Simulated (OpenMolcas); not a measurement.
Single-point calculation, with input and output: B₂O₂ (part 1 of 2)

- system: B₂O₂ (diboron dioxide), SMILES O=BB=O
- method: HF/ANO-S-MB, RHF (OpenMolcas 26.06)

The geometry comes from this level: PBE0-D4/def2-TZVP.

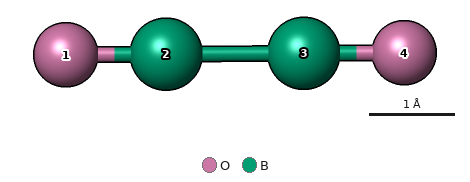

The structure (ball-and-stick view, seen on its broad side; atoms are numbered from 1 in the order of the input).

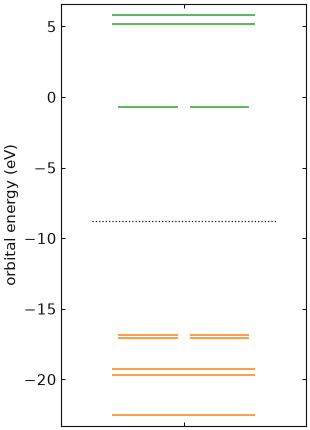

Orbital energies near the frontier; the dotted line parts filled from empty levels, and levels within 0.02 eV of each other stand side by side. Highest filled −16.83 eV, lowest empty −0.71 eV, 16.12 eV apart.

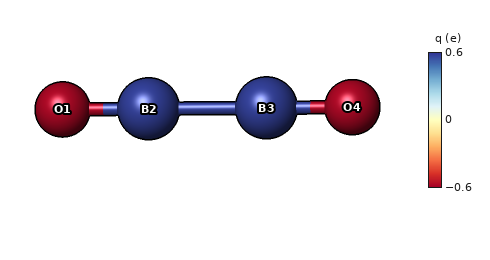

Mulliken charges, as the colour of each atom (ball-and-stick view, seen on its broad side; atoms are numbered from 1 in the order of the input; Mulliken charges depend strongly on the basis). By element: O −0.58 and B +0.58 e.

The input and output of the run follow.

**Input file**
```
&GATEWAY
Coord=coord.xyz
Basis=ANO-S-MB
Group=NoSym
&SEWARD
&SCF
PrOrbitals=1
&LOCALISATION
Occupied
Freeze
Pipek-Mezey
&LOCALISATION
FileOrb=$Project.LocOrb
Virtual
Pipek-Mezey
```

**File coord.xyz**
```
4

O     -0.743090     0.459760     1.817650
B     -0.302300     0.187070     0.739120
B      0.302150    -0.186920    -0.739220
O      0.743230    -0.459920    -1.817550
```

Launch command:
```bash
export MOLCAS_MEM=1860
pymolcas step1.inp > step1.log
```

**Log**
```
--- Start Module: gateway ---

                                              &GATEWAY

                       available to each process: 1.9 GB of memory, 1 thread

++    Symmetry information:
      ---------------------

                    Character Table for C1

                             E
                    a        1  x, y, xy, Rz, z, xz, Ry, yz, Rx, I
--

++    Basis set information:
      ----------------------

      Basis set label: O.ANO-S...2S1P.

      Electronic valence basis set:
      ------------------
      Associated Effective Charge   8.000000 au
      Associated Actual Charge      8.000000 au
      Nuclear Model: Point charge

      Shell  nPrim  nBasis  Cartesian Spherical Contaminant
         s      10       2        X
         p       6       1        X

      Basis set label: B.ANO-S...2S1P.

      Electronic valence basis set:
      ------------------
      Associated Effective Charge   5.000000 au
      Associated Actual Charge      5.000000 au
      Nuclear Model: Point charge

      Shell  nPrim  nBasis  Cartesian Spherical Contaminant
         s      10       2        X
         p       6       1        X

      Basis set label: O.ANO-S...2S1P.

      Electronic valence basis set:
      ------------------
      Associated Effective Charge   8.000000 au
      Associated Actual Charge      8.000000 au
      Nuclear Model: Point charge

      Shell  nPrim  nBasis  Cartesian Spherical Contaminant
         s      10       2        X
         p       6       1        X
--

++    Molecular structure info:
      -------------------------

                    ************************************************
                    **** Cartesian Coordinates / bohr, angstrom ****
                    ************************************************

     Center  Label                x              y              z                     x              y              z
        1      O1              -1.404237       0.868820       3.434861             -0.743090       0.459760       1.817650
        2      B2              -0.571264       0.353511       1.396734             -0.302300       0.187070       0.739120
        3      B3               0.570981      -0.353228      -1.396923              0.302150      -0.186920      -0.739220
        4      O4               1.404501      -0.869123      -3.434672              0.743230      -0.459920      -1.817550

                    ***************************************
                    *    InterNuclear Distances / bohr    *
                    ***************************************

               1 O1            2 B2            3 B3            4 O4
    1 O1       0.000000
    2 B2       2.261271        0.000000
    3 B3       5.361065        3.099795        0.000000
    4 O4       7.622331        5.361060        2.261266        0.000000

                    *******************************************
                    *    InterNuclear Distances / angstrom    *
                    *******************************************

               1 O1            2 B2            3 B3            4 O4
    1 O1       0.000000
    2 B2       1.196613        0.000000
    3 B3       2.836954        1.640341        0.000000
    4 O4       4.033564        2.836951        1.196610        0.000000
--

            Nuclear Potential Energy             66.76222292 au

--- Stop Module: gateway /rc=_RC_ALL_IS_WELL_ ---

--- Start Module: seward ---

                                              &SEWARD

                       available to each process: 1.9 GB of memory, 1 thread

               SEWARD will generate:
                  Multipole Moment integrals up to order  2
                  Kinetic Energy integrals
                  Nuclear Attraction integrals (point charge)
                  One-Electron Hamiltonian integrals
                  Velocity integrals
                  Orbital angular momentum around (  0.0000  -0.0000   0.0000 )
                  Velocity quadrupole around (  0.0000  -0.0000   0.0000 )
                  Two-Electron Repulsion integrals

                   Integrals are discarded if absolute value <: 1.00E-14
                   Integral cutoff threshold is set to       <: 1.00E-16

            Nuclear Potential Energy             66.76222292 au

      Basis set specifications :
      Symmetry species         a
      Basis functions           20

--- Stop Module: seward /rc=_RC_ALL_IS_WELL_ ---

--- Start Module: scf ---

                                                &SCF

                       available to each process: 1.9 GB of memory, 1 thread

++    Input section:
      --------------

      Header of the integral files:

      Cartesian coordinates in angstrom:
      -----------------------------------------------------
      No.  Label        X            Y            Z
      -----------------------------------------------------
       1   O1        -0.74309000   0.45976000   1.81765000
       2   B2        -0.30230000   0.18707000   0.73912000
       3   B3         0.30215000  -0.18692000  -0.73922000
       4   O4         0.74323000  -0.45992000  -1.81755000
      -----------------------------------------------------
      Nuclear repulsion energy =   66.76222292
--

++    Orbital specifications:
      -----------------------

      Symmetry species               1
                                     a
      Frozen orbitals                0
      Occupied orbitals             13
      Secondary orbitals             7
      Deleted orbitals               0
      Total number of orbitals      20
      Number of basis functions     20
--

      Molecular charge                           0.000

++    Optimization specifications:
      ----------------------------

      SCF Algorithm: Conventional
      Minimized density differences are used
      Number of density matrices in core                 5
      Maximum number of NDDO SCF iterations            400
      Maximum number of HF SCF iterations              400
      Threshold for SCF energy change             1.00E-09
      Threshold for density matrix                1.00E-04
      Threshold for Fock matrix                   1.50E-04
      Threshold for linear dependence             1.00E-09
      Threshold at which DIIS is turned on        1.50E-01
      Maximum depth in the DIIS procedure                5
      Maximum depth in the BFGS Hessian update          30
      Threshold at which QNR/C2DIIS is turned on  7.50E-02
      Threshold for Norm(delta) (QNR/C2DIIS)      1.00E-03
      All orbitals punched on: SCFORB
--

      Input vectors read from INPORB
      Orbital file label: *Guess orbitals

++ Convergence information
                                   SCF        iterations: Energy and convergence statistics

Iter     Tot. SCF        One-elec.       Two-elec.     Energy      Max Dij or  Max Fij      DNorm      TNorm      AccCon     Time
         Energy          Energy          Energy        Change      Delta Norm                                                in Sec.
   1  -198.588669936  -402.495120309   137.144227458   0.00E+00    4.40E-01*   2.10E-01*    6.84E+00   4.69E+01   None         0.
   2  -198.735372972  -398.800850620   133.303254733  -1.47E-01*   3.48E-01*   1.13E-01*    2.33E+00   4.63E+01   EDIIS        0.
   3  -198.771359555  -402.541326469   137.007743998  -3.60E-02*   6.13E-02*   5.08E-02*    1.05E+00   4.69E+01   EDIIS        0.
   4  -198.820172009  -400.706986581   135.124591658  -4.88E-02*   7.14E-03*   8.54E-03*    1.02E-01   4.66E+01   c2DIIS       0.
   5  -198.821676440  -400.992389914   135.408490558  -1.50E-03*   1.87E-03*   1.33E-03*    9.66E-03   4.67E+01   QNRc2DIIS    0.
   6  -198.821685572  -400.992758413   135.408849926  -9.13E-06*   9.32E-04    3.13E-04*    2.38E-03   4.67E+01   QNRc2DIIS    0.
   7  -198.821686276  -400.999567466   135.415658275  -7.04E-07*   2.30E-04    1.56E-04*    7.97E-04   4.67E+01   QNRc2DIIS    0.
   8  -198.821686429  -400.996869049   135.412959705  -1.53E-07*   8.34E-05    3.26E-05     2.81E-05   4.67E+01   QNRc2DIIS    0.
   9  -198.821686437  -400.996997603   135.413088251  -8.17E-09*   1.52E-06    1.18E-06     5.49E-05   4.67E+01   QNRc2DIIS    0.
  10  -198.821686437  -400.997000053   135.413090701  -5.68E-12    7.83E-08    6.73E-08     1.03E-04   4.67E+01   QNRc2DIIS    0.

       Convergence after  10 Iterations
--

 *****************************************************************************************************************************
 *                                             SCF/KS-DFT Program, Final results                                             *
 *                                                       Final Results                                                       *
 *****************************************************************************************************************************

::    Total SCF energy                               -198.8216864374
      One-electron energy                            -400.9970000535
      Two-electron energy                             135.4130907010
      Nuclear repulsion energy                         66.7622229151
      Kinetic energy (interpolated)                   198.5826916699
      Virial theorem                                    1.0012035025
      Total spin, S(S+1)                                0.0000000000
      Total spin, S                                     0.0000000000
      Max non-diagonal density matrix element           0.0000000784
      Max non-diagonal Fock matrix element              0.0000000091

      All orbitals with orbital energies smaller than  E(LUMO)+0.5 are printed

++    Molecular orbitals:
      -------------------

      Title: SCF orbitals

      Molecular orbitals for symmetry species 1: a

          Orbital            1         2         3         4         5         6         7         8         9        10
          Energy          -20.6892  -20.6892   -7.9979   -7.9972   -1.4836   -1.4773   -0.8277   -0.7232   -0.7075   -0.6279
          Occ. No.          2.0000    2.0000    2.0000    2.0000    2.0000    2.0000    2.0000    2.0000    2.0000    2.0000
```

Timing: the OpenMolcas run behind this (4 atoms in its input) took 2.4 s on one thread of Arm Neoverse V1. The host was shared with other jobs.
